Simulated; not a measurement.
## Ionisation potential and electron affinity of Ga2S3 (alpha (ferroelectric) quintuple layer)

Aim: where the band edges of Ga2S3 (alpha (ferroelectric) quintuple layer) lie below the vacuum, level by level.

Method: density functionals and G0W0, plane waves, PAW, Coulomb interaction cut off across the vacuum.

### 1. Starting point

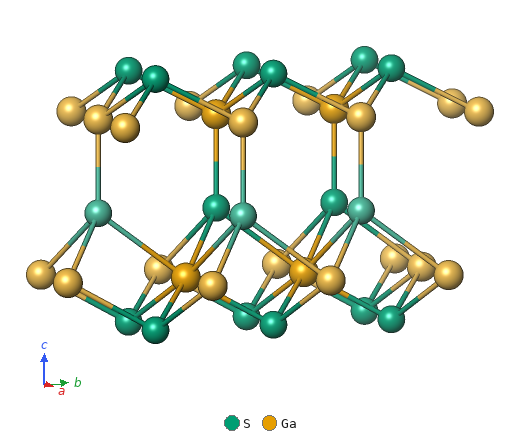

The starting structure, seen from the side, with the c axis up (sulfur teal, gallium orange). 1×2×1 cells are drawn. Some periodic images of atoms are drawn too.

The cell holds 5 atoms: 3 S and 2 Ga. Cell: a = 3.646 Å, b = 3.646 Å, c = 35.100 Å, α = 90.0°, β = 90.0°, γ = 120.0°. Vacuum lies along c.

The structure was relaxed with PBE. The runs that relaxed it are not among those shown. The Coulomb interaction is cut off across the vacuum.

### 2. PBE, 6×6×1 mesh

The cheap functional maps the bands first; the places of the edges decide which points the dearer methods must see.

This step: DFT, PBE, plane waves, PAW; PAW set soft_1.

Contents of input.yaml:

```yaml
crystal:
  lattice:
    - [3.6458057, 0.0, 0.0]
    - [-1.82290285, 3.1573603534, 0.0]
    - [0.0, 0.0, 35.1]
  atoms:
    - { symbol: S, position: [0.0, 0.0, 0.5847783428] }
    - { symbol: Ga, position: [0.3333333333, 0.6666666667, 0.5548184617] }
    - { symbol: S, position: [0.3333333333, 0.6666666667, 0.4916661319] }
    - { symbol: Ga, position: [0.6666666667, 0.3333333333, 0.4476090537] }
    - { symbol: S, position: [0.0, 0.0, 0.4152216572] }
  periodic: [true, true, false]
kpoints:
  mp_grid: { grid: [6, 6, 1] }
  band_path:
    path:
      - [0, 0, 0]
      - [0.5, 0, 0]
      - [0.3333333333333, 0.3333333333333, 0]
      - [0, 0, 0]
    npoints: 10
hamiltonian:
  xc: pbe
  pseudopotentials: { kind: paw, paw: { folder: soft_1 } }
scf:
  occupations: { method: fermi_dirac, width: 0.02 }
  n_extra_bands: 5
output:
  eigenvalues: true
  write_density: true
  write_potential: true
  elf: true
  volumetric_format: npy
```

Launch:

```console
> dft run input.yaml --threads 4 --pin off --max-ram 17510MiB --backend cpu --events-out ev --progress --plain --runs-dir out
```

Numbers of over 12 decimals in the logs are rounded to 6 here.

Log:

```text
scf.n_extra_bands = 5 over 22 filled bands (N_el = 44.0): the run solves 27 bands
Engine: dft, aarch64-unknown-linux-gnu
Pseudopotentials: kind: paw
Pseudopotential: S, paw, valence charge 6, recommended cutoff 420 eV (normal), soft_1/S.paw
Pseudopotential: Ga, paw, valence charge 13, recommended cutoff 420 eV (normal), soft_1/Ga.paw
Functional definition: PBE
  parameter kappa = 0.804
  parameter beta = 0.066725
  exchange = pbe_x(kappa = kappa, mu = beta*pi^2/3)
  correlation = pbe_c(beta = beta)
Crystal: 5 atoms, lattice volume = 404.040 Å³
Basis set: ecut = 420 eV, 7797 PW (Γ)
Bands: 27, of which v1, the nominal top of the filled ones, is band 22 counted from 1 (21 counted from 0)
Symmetry: 6 space group operations
Space group: P3m1 (ITA 156), of the structure as read, at distance tolerance 7.4e-5 Å
k-points: 7 of 36 (time reversal used)
Non-local potential: S, projectors of the file, l = 0: 2, l = 1: 2, l = 2: 1
Non-local potential: Ga, projectors of the file, l = 0: 2, l = 1: 2, l = 2: 3, l = 3: 1
PAW form: soft (Blöchl's): semilocal exchange-correlation on the pseudo side does not see the compensation charge
PAW one-centre angular grid: S, 110 points (default); XC on 64 Gauss nodes
PAW one-centre angular grid: Ga, 590 points (default); XC on 64 Gauss nodes
Initial density: superposition of atomic densities (neutral atoms: chi_scale 0, normalization atom)
Initial wavefunctions: pseudopotential atomic-orbital guess
Functional: x = pbe(κ = 0.804, μ = 0.219515), c = pbe(β = 0.066725)
SCF iter   1: F=—  HF=-10276.095305 eV  |F-HF|=—  |Δ(HF+E_count)|=         —  Δρ=2.53e-2  dr2=3.52e0  ethr=3.10e-3  ⟨swp⟩=14.9  Hψ=1512  notcnv=0
preconditioner: auto → Resta (q_TF=auto, 1.885 Å⁻¹)  ε∞=1.9  [insulator: Δε(μ)=2.481 eV  Ē_g=13.289 eV  σ=0.020 eV  W_gap=1.00  n_scr=20 (ndim 8)  ℏωp=12.3 eV  f_vac=0.721  D(μ)=0.00/eV (n_scr^D=0)  ε∞_Penn≈1.9  vacuum switching on, ρ_ref=1.3e-2 e/Å³]
SCF iter   2: F=—  HF=-10275.443927 eV  |F-HF|=—  |Δ(HF+E_count)|=   6.51e-1  Δρ=1.27e-2  dr2=2.40e0  ethr=3.10e-3  ⟨swp⟩=5.1  Hψ=532  notcnv=0  defer=7
SCF iter   3: F=—  HF=-10275.465162 eV  |F-HF|=—  |Δ(HF+E_count)|=   2.12e-2  Δρ=9.41e-3  dr2=2.14e0  ethr=3.10e-3  ⟨swp⟩=4.4  Hψ=350  notcnv=0  defer=6
SCF iter   4: F=—  HF=-10275.246593 eV  |F-HF|=—  |Δ(HF+E_count)|=   2.19e-1  Δρ=4.46e-3  dr2=7.69e-2  ethr=3.10e-3  ⟨swp⟩=3.4  Hψ=305  notcnv=0  defer=7
SCF iter   5: F=—  HF=-10275.242295 eV  |F-HF|=—  |Δ(HF+E_count)|=   4.30e-3  Δρ=1.08e-3  dr2=8.22e-3  ethr=1.75e-4  ⟨swp⟩=4.4  Hψ=447  notcnv=0  defer=7
SCF iter   6: F=—  HF=-10275.242104 eV  |F-HF|=—  |Δ(HF+E_count)|=   1.91e-4  Δρ=3.40e-4  dr2=1.44e-3  ethr=1.87e-5  ⟨swp⟩=4.9  Hψ=434  notcnv=0  defer=7
SCF iter   7: F=—  HF=-10275.241940 eV  |F-HF|=—  |Δ(HF+E_count)|=   1.64e-4  Δρ=1.45e-4  dr2=6.64e-5  ethr=3.28e-6  ⟨swp⟩=3.3  Hψ=350  notcnv=0  defer=7
SCF iter   8: F=—  HF=-10275.242007 eV  |F-HF|=—  |Δ(HF+E_count)|=   6.74e-5  Δρ=3.82e-5  dr2=1.94e-5  ethr=1.51e-7  ⟨swp⟩=3.4  Hψ=470  notcnv=0  defer=7
SCF iter   9: F=—  HF=-10275.242009 eV  |F-HF|=—  |Δ(HF+E_count)|=   1.96e-6  Δρ=1.63e-5  dr2=1.45e-6  ethr=4.40e-8  ⟨swp⟩=2.1  Hψ=354  notcnv=0  defer=7
SCF iter  10: F=—  HF=-10275.242010 eV  |F-HF|=—  |Δ(HF+E_count)|=   8.28e-7  Δρ=6.59e-6  dr2=2.16e-7  ethr=3.29e-9  ⟨swp⟩=3.0  Hψ=429  notcnv=0  defer=7
SCF iter  11: F=-10275.242010 eV  HF=-10275.242010 eV  |F-HF|=3.87e-9  |Δ(HF+E_count)|=   9.31e-8  Δρ=1.43e-6  dr2=1.60e-8  ethr=2.27e-10  ⟨swp⟩=16.9  Hψ=970  notcnv=0
SCF 1 converged in 11 iterations: F = -10275.242010 eV  dr2 = 1.60e-8
[...]
NSCF: frozen V_eff on 31 k-points
WARN: The output density's exchange-correlation potential varies sharply where the density is thin. Do not read a vacuum level from v_tot or v_xc, or from such a field of the output density. On a cell that repeats whose density bears no net charge and no dipole along the vacuum's axis use v_es (v_loc + v_h of the components); under efield.dipole_correction with no amplitude use v_es + v_field, which holds any externa [...]
SCF converged after 11 iterations
Free energy (F): -10275.242010 eV
Harris-Foulkes:  -10275.242010 eV  (|F-HF|=3.87e-9)
Internal energy: -10275.242010 eV  (E = F + TS)
E sigma→0 (E₀):  -10275.242010 eV
Fermi energy:    -5.279581 eV
--- Per-component energies (eV) ---
  E_band       = -684.335845
  E_kinetic    = 537.954787
  E_local      = -98898.530027  (includes V_loc(G=0)·N_el)
  E_nonlocal   = -78.545577
  E_hartree    = 49482.721977
  E_xc         = -390.831538
  E_vxc        = -356.891634  (∫ρ·V_xc dr)
  E_paw        = -5814.806681  (= ΣΔE_a)
  E_vpaw       = -853.771655  (= ΣTr[D̂ρ^β])
  E_aug_tail   = -0.000422  (compensation charges beyond the density's cutoff)
  E_ewald      = 44886.795469
  E_smearing   = -0.000000  (= −TS)
  E_closure    = -0.000000  (closes the sum)
  Σ components = -10275.242010   (vs F -10275.242010, Δ=0.00e0)
--- Band table (eV; the first three rows and the last of 7) ---
  k-point 0: bands = [... 18 lower, -6.4486, -6.4486, -6.3178, -6.3178, -4.4746, -3.2067, -1.6441 (-1.6441°), -1.1248, ... 1 higher]
  k-point 1: bands = [... 18 lower, -7.2608, -7.1446, -6.8269, -6.1204, -3.5697, -2.7254, -1.8003 (-1.8003°), -0.8297, ... 1 higher]
  k-point 2: bands = [... 18 lower, -7.9891, -7.8760, -6.9382, -6.2622, -3.9867, -3.4186, -2.3134, -0.6630, ... 1 higher]
  k-point 6: bands = [... 18 lower, -8.7531, -8.4566, -7.9700, -6.4649, -3.5364, -2.8322, -1.3622, -0.3731, ... 1 higher]
  ° read free of the cell's end (the report's vacuum.weakly_bound_levels)
```

The job ended after 7 s (4 threads of Arm Neoverse V2, shared host; peak memory 0.63 GiB; 26 s of CPU time).

Numbers from this step:

* filled bands: 22
* gap: 1.646 eV
* valence top at: k = (0.150, 0.000, 0.000)
* conduction bottom at: Γ
* least direct gap: 1.843 eV
* cell height: 35.1 Å
* thickness between outer atoms: 5.951 Å
* ionisation potential (top face): 5.426 eV
* electron affinity (top face): 3.780 eV

The gap is indirect, with the least direct gap 0.20 eV higher.

The planar mean of the electrostatic potential energy oscillates, so the rows of the table below give means over windows of 1 Å about each position, cut where the curve ends. Its maxima inside the range that stand out by 2 % of the span (Å: eV): -1.8: -3.59, 0.7: -3.42, 1.9: -4.78. Its minima: -2.6: -12.5, -0.4: -10.4, 1.3: -6.35, 2.8: -14.3.

Planar mean of the electrostatic potential energy against height above the sheet's middle; means over each step:

| height above the sheet's middle (Å) | planar mean of the electrostatic potential energy (eV) |
| --- | --- |
| -9 | 0.694 |
| -8 | 0.694 |
| -7 | 0.694 |
| -6 | 0.689 |
| -5 | 0.581 |
| -4 | -1.79 |
| -3 | -10.8 |
| -2 | -5.97 |
| -1 | -7.97 |
| 0 | -8.52 |
| 1 | -4.83 |
| 2 | -6.95 |
| 3 | -12.5 |
| 4 | -3.21 |
| 5 | -0.809 |
| 6 | -0.700 |
| 7 | -0.694 |
| 8 | -0.694 |
| 9 | -0.694 |

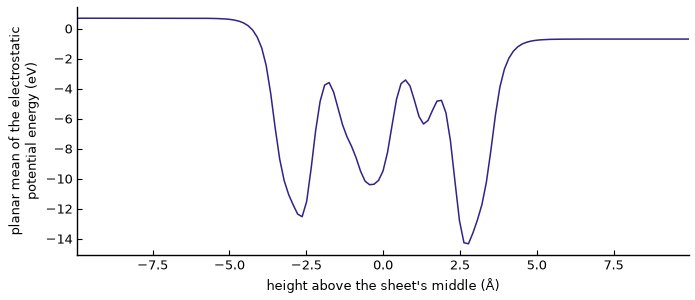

Planar mean of the electrostatic potential energy against height above the sheet's middle.

### 3. r2SCAN, 9×9×1 mesh

The meta-GGA depends on the orbitals through the kinetic-energy density, which usually opens the gap somewhat.

This step: DFT, r2SCAN, plane waves, PAW; PAW set soft_1.

Contents of input.yaml:

```yaml
crystal:
  lattice:
    - [3.6458057, 0.0, 0.0]
    - [-1.82290285, 3.1573603534, 0.0]
    - [0.0, 0.0, 35.1]
  atoms:
    - { symbol: S, position: [0.0, 0.0, 0.5847783428] }
    - { symbol: Ga, position: [0.3333333333, 0.6666666667, 0.5548184617] }
    - { symbol: S, position: [0.3333333333, 0.6666666667, 0.4916661319] }
    - { symbol: Ga, position: [0.6666666667, 0.3333333333, 0.4476090537] }
    - { symbol: S, position: [0.0, 0.0, 0.4152216572] }
  periodic: [true, true, false]
kpoints:
  mp_grid: { grid: [9, 9, 1] }
  band_path:
    path:
      - [0.0, 0.0, 0.0]
      - [0.5, 0.0, 0.0]
      - [0.3333333333, 0.3333333333, 0.0]
      - [0.15, 0.0, 0.0]
    npoints: 1
hamiltonian:
  xc: r2scan
  pseudopotentials: { kind: paw, paw: { folder: soft_1 } }
scf:
  occupations: { method: fixed }
  n_extra_bands: 5
output:
  eigenvalues: true
```

Log:

```text
[...]
Crystal: 5 atoms, lattice volume = 404.040 Å³
Basis set: ecut = 500 eV, 10363 PW (Γ), exchange–correlation on 108×108×1024 points (64 copies of the dense FFT grid, shifted against one another)
Bands: 27, of which v1, the nominal top of the filled ones, is band 22 counted from 1 (21 counted from 0)
Symmetry: 6 space group operations
[...]
k-points: 12 of 81 (time reversal used)
[...]
SCF iter   1: F=—  HF=-10301.953277 eV  |F-HF|=—  |Δ(HF+E_count)|=         —  Δρ=2.60e-2  dr2=3.15e0  dr2_τ=6.20e-2  ethr=3.10e-3  ⟨swp⟩=7.8  Hψ=1768  notcnv=0  defer=36
[...]
SCF iter  10: F=-10301.606592 eV  HF=-10301.606592 eV  |F-HF|=1.06e-8  |Δ(HF+E_count)|=   5.58e-7  Δρ=3.94e-6  dr2=8.53e-8  dr2_τ=3.07e-9  ethr=2.27e-10  ⟨swp⟩=19.0  Hψ=2594  notcnv=0
SCF 1 converged in 10 iterations: F = -10301.606592 eV  dr2 = 8.53e-8
[...]
NSCF: frozen V_eff on 4 k-points
SCF converged after 10 iterations
Free energy (F): -10301.606592 eV
[...]
Internal energy: -10301.606592 eV  (E = F + TS)
E sigma→0 (E₀):  -10301.606592 eV
Fermi energy:    -6.444813 eV
[...]
--- Band table (eV; the first three rows and the last of 12) ---
  k-point 0: bands = [... 18 lower, -6.7392, -6.7392, -6.6412, -6.6412, -4.3181, -2.9541, -1.3763, -1.0204, ... 1 higher]
  k-point 1: bands = [... 18 lower, -7.3767, -7.1816, -6.9080, -6.4448, -3.7410, -2.5531 (-2.5531°), -1.5187 (-1.5187°), -0.8011, ... 1 higher]
  k-point 2: bands = [... 18 lower, -7.8930, -7.7498, -7.1999, -6.4546, -3.4609, -2.7756, -1.8116 (-1.8116°), -0.4142, ... 1 higher]
  k-point 11: bands = [... 18 lower, -9.1295, -8.8515, -8.3053, -6.7524, -3.5154, -2.7342, -1.2424, -0.2024, ... 1 higher]
  ° read free of the cell's end (the report's vacuum.weakly_bound_levels)
```

It took 12 s on 4 threads; peak memory 1.2 GiB; 43 s of CPU time.

Numbers from this step:

```yaml
gap: 2.108 eV
valence_top_at: k = (0.150, 0.000, 0.000)
conduction_bottom_at: Γ
least_direct_gap: 2.323 eV
cell_height: 35.1 Å
thickness_between_outer_atoms: 5.951 Å
ionisation_potential_top_face: 5.652 eV
electron_affinity_top_face: 3.545 eV
```

The gap stands +0.46 eV against PBE.

### 4. HSE06, 6×6×1 mesh

The screened hybrid is the usual rung above semilocal functionals: a quarter of exact exchange, cut off beyond a few ångström.

This step: DFT, HSE06, plane waves, PAW; PAW set soft_1.

Changes to input.yaml since step 3:

```diff
@@ -13,3 +13,3 @@
 kpoints:
-  mp_grid: { grid: [9, 9, 1] }
+  mp_grid: { grid: [6, 6, 1] }
   band_path:
@@ -22,3 +22,3 @@
 hamiltonian:
-  xc: r2scan
+  xc: hse06
   pseudopotentials: { kind: paw, paw: { folder: soft_1 } }
@@ -27,2 +27,3 @@
   n_extra_bands: 5
+  convergence: { dr2_threshold: 1.0e-10 }
 output:
```

Log:

```text
[...]
davidson cushion auto → on  (no smearing: the cushion is to keep the highest requested band from converging to the state above it; pin scf.eigensolver.cushion to override)
Crystal: 5 atoms, lattice volume = 404.040 Å³
Basis set: ecut = 420 eV, 7797 PW (Γ)
Bands: 27, of which v1, the nominal top of the filled ones, is band 22 counted from 1 (21 counted from 0)
Symmetry: 6 space group operations
[...]
k-points: 7 of 36 (time reversal used)
[...]
k-point 0: bands = [... 18 lower, -7.0930, -7.0930, -6.9837, -6.9837, -4.1607, -2.7507, -1.3284, -1.0407, ... 1 higher]
  k-point 1: bands = [... 18 lower, -7.9687, -7.8582, -7.5270, -6.7603, -3.2019, -2.2862, -1.4620, -0.6475, ... 1 higher]
  k-point 2: bands = [... 18 lower, -8.8118, -8.6538, -7.6321, -6.9219, -3.6935, -3.0587, -2.0086, -0.2874, ... 1 higher]
  k-point 6: bands = [... 18 lower, -9.6389, -9.3729, -8.7004, -7.1480, -3.2565, -2.3958, -0.9253, 0.0272, ... 1 higher]
  the weakly bound empty levels are not read free of the cell's end (exact_exchange)
[key lines of the parts left out:]
Free energy (F): -10277.978494 eV
Fermi energy:    -6.760296 eV
```

Elapsed: 1.8 min, on 4 threads; peak memory 5.6 GiB.

This step gave:

```
gap                             : 2.599 eV
valence top at                  : k = (0.150, 0.000, 0.000)
conduction bottom at            : Γ
least direct gap                : 2.823 eV
ionisation potential (top face) : 5.957 eV
electron affinity (top face)    : 3.358 eV
```

The gap stands +0.95 eV against PBE.

### 5. PBE0, 6×6×1 mesh

PBE0 differs from HSE06 by long-range exchange, so the pair shows what that tail is worth.

This step: DFT, PBE0, plane waves, PAW; PAW set soft_1.

Changes to input.yaml since step 4:

```diff
@@ -22,3 +22,3 @@
 hamiltonian:
-  xc: hse06
+  xc: pbe0
   pseudopotentials: { kind: paw, paw: { folder: soft_1 } }
@@ -27,4 +27,7 @@
   n_extra_bands: 5
-  convergence: { dr2_threshold: 1.0e-10 }
 output:
   eigenvalues: true
+  write_density: true
+  write_potential: true
+  elf: true
+  volumetric_format: npy
```

Log:

```text
[...]
Crystal: 5 atoms, lattice volume = 404.040 Å³
Basis set: ecut = 420 eV, 7797 PW (Γ)
Bands: 27, of which v1, the nominal top of the filled ones, is band 22 counted from 1 (21 counted from 0)
Symmetry: 6 space group operations
[...]
k-points: 7 of 36 (time reversal used)
[...]
k-point 0: bands = [... 18 lower, -7.4620, -7.4620, -7.3434, -7.3434, -3.8433, -2.4215, -1.0316, -0.8106, ... 1 higher]
  k-point 1: bands = [... 18 lower, -8.3462, -8.2322, -7.9060, -7.1224, -2.8645, -1.9389, -1.1177, -0.4409, ... 1 higher]
  k-point 2: bands = [... 18 lower, -9.1986, -9.0345, -8.0137, -7.2894, -3.3589, -2.7112, -1.6565, 0.0565, ... 1 higher]
  k-point 6: bands = [... 18 lower, -10.0412, -9.7726, -9.0828, -7.5268, -2.9108, -2.0382, -0.5531, 0.3921, ... 1 higher]
  the weakly bound empty levels are not read free of the cell's end (exact_exchange)
[key lines of the parts left out:]
Free energy (F): -10278.626018 eV
Fermi energy:    -7.122390 eV
```

The job ended after 1.7 min (4 threads; peak memory 5.6 GiB; 6.6 min of CPU time).

Numbers from this step:

```yaml
gap: 3.278 eV
valence_top_at: k = (0.150, 0.000, 0.000)
conduction_bottom_at: Γ
least_direct_gap: 3.500 eV
ionisation_potential_top_face: 6.311 eV
electron_affinity_top_face: 3.033 eV
```

The gap stands +1.63 eV against PBE.

### 6. G0W0@PBE, 101 bands, 6×6×1 mesh

Now the one-shot GW correction: screening in the RPA, then the self-energy of the levels asked for. This step takes PAW set soft_1 files.

This step: G0W0 on PBE, plane waves, PAW; PAW set soft_1.

Contents of input.yaml:

```yaml
crystal:
  lattice:
    - [3.6458057, 0.0, 0.0]
    - [-1.82290285, 3.1573603534, 0.0]
    - [0.0, 0.0, 35.1]
  atoms:
    - { symbol: S, position: [0.0, 0.0, 0.5847783428] }
    - { symbol: Ga, position: [0.3333333333, 0.6666666667, 0.5548184617] }
    - { symbol: S, position: [0.3333333333, 0.6666666667, 0.4916661319] }
    - { symbol: Ga, position: [0.6666666667, 0.3333333333, 0.4476090537] }
    - { symbol: S, position: [0.0, 0.0, 0.4152216572] }
  periodic: [true, true, false]
kpoints:
  mp_grid: { grid: [6, 6, 1] }
hamiltonian:
  xc: pbe
  pseudopotentials: { kind: paw, paw: { folder: soft_1 } }
scf:
  occupations: { method: fixed }
gw:
  n_empty_bands: 79
  ecut_chi: 19.5
  qp_bands: [v2, c2]
  qp_kpoints: band_edges
  screening: { model: contour_deformation }
```

Log:

```text
[...]
Crystal: 5 atoms, lattice volume = 404.040 Å³
Basis set: ecut = 420 eV, 7797 PW (Γ)
Bands: 27, of which v1, the nominal top of the filled ones, is band 22 counted from 1 (21 counted from 0)
Symmetry: 6 space group operations
[...]
k-points: 7 of 36 (time reversal used)
[...]
1    24     -2.7255    -9.9722    -3.1293   -14.5237  0.7801    -1.2387    -1.3034  root
[...]
6    21     -7.9701   -18.1620     2.7329   -15.1752  0.7369    -8.2262    -8.2241  root
     6    22     -6.4650   -17.9201     2.7543   -14.9534  0.7466    -6.6785    -6.6773  root
     6    23     -3.5366    -8.9272    -2.8891   -13.0043  0.7858    -2.3150    -2.3486  root
     6    24     -2.8323   -10.2003    -3.2363   -14.9613  0.7766    -1.2221    -1.3076  root
[key lines of the parts left out:]
SCF converged after 11 iterations
Free energy (F): -10275.242010 eV
Fermi energy:    -6.120511 eV
```

It took 27 s on 4 threads; peak memory 1 GiB.

This step gave:

- bands summed: 101
- plane waves in the screening matrix: 103
- G0W0 gap on the mesh: 3.043 eV
- k of the valence top: 0, 0.1667, 0
- k of the conduction bottom: 0, 0, 0
- starting gap on the mesh: 1.646 eV
- least direct G0W0 gap on the computed points: 3.275 eV

The gap on the mesh goes from 1.65 eV to 3.04 eV, a correction of +1.40 eV. Between the two edge states, bare exchange in place of the xc potential would open the gap by 6.71 eV, and correlation takes back 5.32 eV.

### 7. G0W0@PBE, 245 bands, 6×6×1 mesh

Bands and screening cutoff are moved together, since each hides the error of the other.

Changes to input.yaml since step 6:

```diff
@@ -20,4 +20,4 @@
 gw:
-  n_empty_bands: 79
-  ecut_chi: 19.5
+  n_empty_bands: 223
+  ecut_chi: 39.0
   qp_bands: [v2, c2]
```

Log:

```text
[...]
Crystal: 5 atoms, lattice volume = 404.040 Å³
Basis set: ecut = 420 eV, 7797 PW (Γ)
Bands: 27, of which v1, the nominal top of the filled ones, is band 22 counted from 1 (21 counted from 0)
Symmetry: 6 space group operations
[...]
k-points: 7 of 36 (time reversal used)
[...]
1    24     -2.7255    -9.9722    -3.4453   -14.5237  0.7686    -1.5859    -1.6193  root
[...]
6    21     -7.9701   -18.1620     2.5603   -15.1752  0.7272    -8.4029    -8.3967  root
     6    22     -6.4650   -17.9201     2.5664   -14.9534  0.7345    -6.8694    -6.8652  root
     6    23     -3.5366    -8.9272    -3.1664   -13.0043  0.7757    -2.6083    -2.6259  root
     6    24     -2.8323   -10.2003    -3.5323   -14.9613  0.7648    -1.5579    -1.6036  root
[key lines of the parts left out:]
SCF converged after 11 iterations
Free energy (F): -10275.242010 eV
Fermi energy:    -6.120511 eV
```

Wall time 79 s (4 threads); peak memory 2.3 GiB.

Numbers from this step:

```
bands summed                                 : 245
plane waves in the screening matrix          : 197
G0W0 gap on the mesh                         : 2.977 eV
k of the valence top                         : 0, 0.1667, 0
k of the conduction bottom                   : 0, 0, 0
starting gap on the mesh                     : 1.646 eV
least direct G0W0 gap on the computed points : 3.207 eV
```

Against the run with 6×6×1 mesh, 79 empty bands, screening to 19.5 eV, PAW set soft_1 files, the gap moves by −0.07 eV.

[end of part 1 of 2]

[Paths, hosts, dates, memory and timing lines, banners, echoed tables and standing remarks are left out of the program output.]

[Logs are printed without paths, hosts, clocks, repeated set-up lines and the standing remarks that a program may print on its own settings, such as how far it seeks lower states.]

[Runs of the session that timed out or met a known fault of the program may be left out.]

[Cells called generated may have been cut or substituted from an entry of the Crystallography Open Database or the Materials Project.]

[Hosts, paths, dates, database ids (printed as entryN), source tags and the programs' standing remarks are cut or masked in the printed files.]
